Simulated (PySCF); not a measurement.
C6H13F2NSi (SMILES C=C[C@](C)(N)C[SiH2]C(F)F)

```xyz
23

C    -2.7377    1.3124   -0.0872
C    -2.2823    0.0994    0.1609
C    -0.8773   -0.3778   -0.1066
C    -0.8354   -1.0190   -1.4949
N    -0.4474   -1.3820    0.8801
C     0.2002    0.6987    0.0147
Si    1.6747   -0.2821    0.7064
C     3.2035    0.8945    0.4060
F     3.3756    1.1358   -0.9298
F     4.3534    0.2837    0.8181
H    -2.1095    2.0830   -0.5001
H    -3.7606    1.5856    0.1088
H    -2.9465   -0.6557    0.5668
H    -1.5520   -1.8364   -1.5632
H     0.1604   -1.4050   -1.6908
H    -1.0851   -0.2811   -2.2524
H    -0.7672   -2.3160    0.6442
H    -0.8040   -1.1477    1.7995
H    -0.1103    1.4684    0.7207
H     0.3949    1.1888   -0.9357
H     1.6948   -0.4270    2.1626
H     2.0681   -1.4712   -0.0421
H     3.1852    1.8778    0.8973
```

Geometry: GFN2-xTB.

Computed with PySCF, PBE0/pcSseg-1, SCF density, gas phase, non-relativistic.

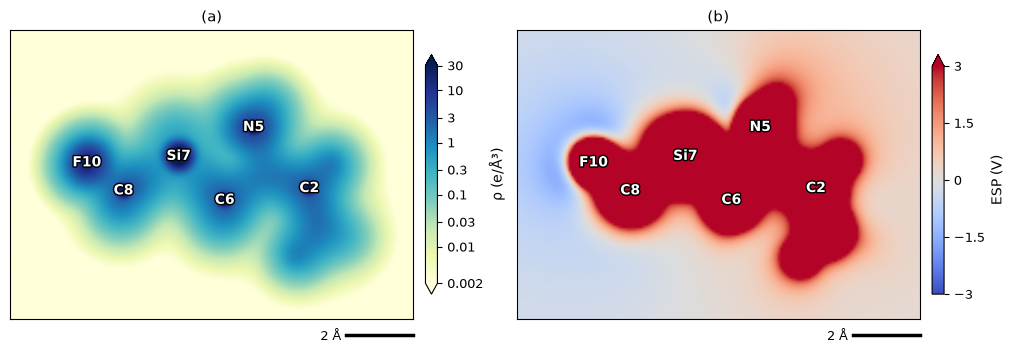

Figure 1. (a) total electron density; (b) molecular electrostatic potential on the plane of atoms Si7, C8 and F10.

Question: What do the fields say about this system?

Answer: Atoms in the plane: C, N, Si and F. C–F (1.37 Å): ρ at the midpoint is about 2.2 e/Å³, with its minimum of 1.7 e/Å³ about 0.5 Å from C. C–Si (1.90 Å): the density is about 0.92 e/Å³ at the midpoint. C–Si (1.95 Å): ρ at the midpoint is about 0.92 e/Å³. In this plane, outside the dense part of the molecule, the potential is most negative (−1.5 V) near F10.

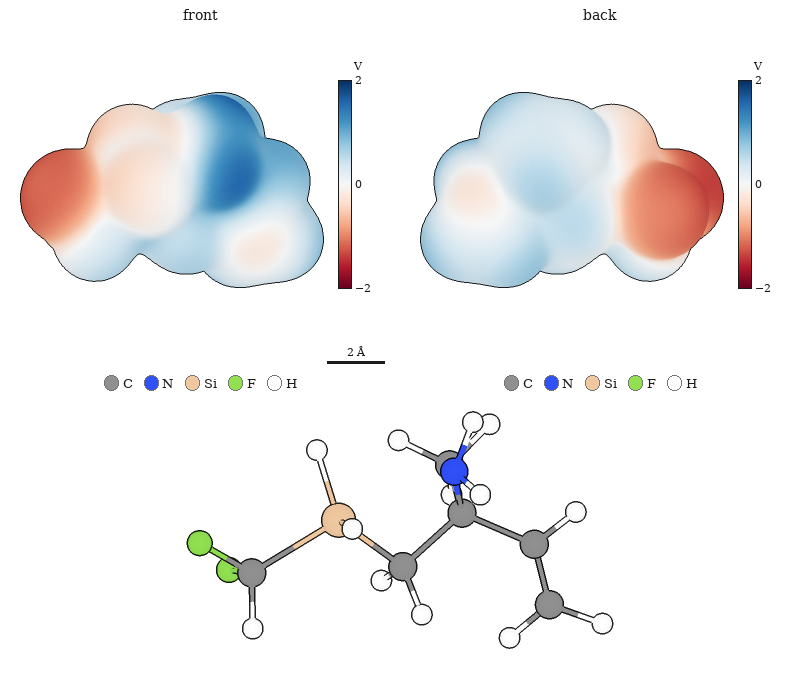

Figure 2. The molecular electrostatic potential painted on the density surface at 0.001 e/bohr³, seen from the front and from behind; red is negative and blue positive. The bare structure is drawn below in the same view.

Question: Where is the surface potential most negative and most positive?

Answer: The most negative region (about −1.4 V) lies over F9 and F10, the most positive (about +1.6 V) over H17 and H18.

Question: How polar is the molecule by this calculation?

Answer: Its dipole moment is 5.39 D.

The PBE0/pcSseg-1 NMR shielding run behind this (23 atoms in its input) took 70 s on one thread of Arm Neoverse V1, with a peak memory of 1.1 GiB. The host was shared with other jobs.
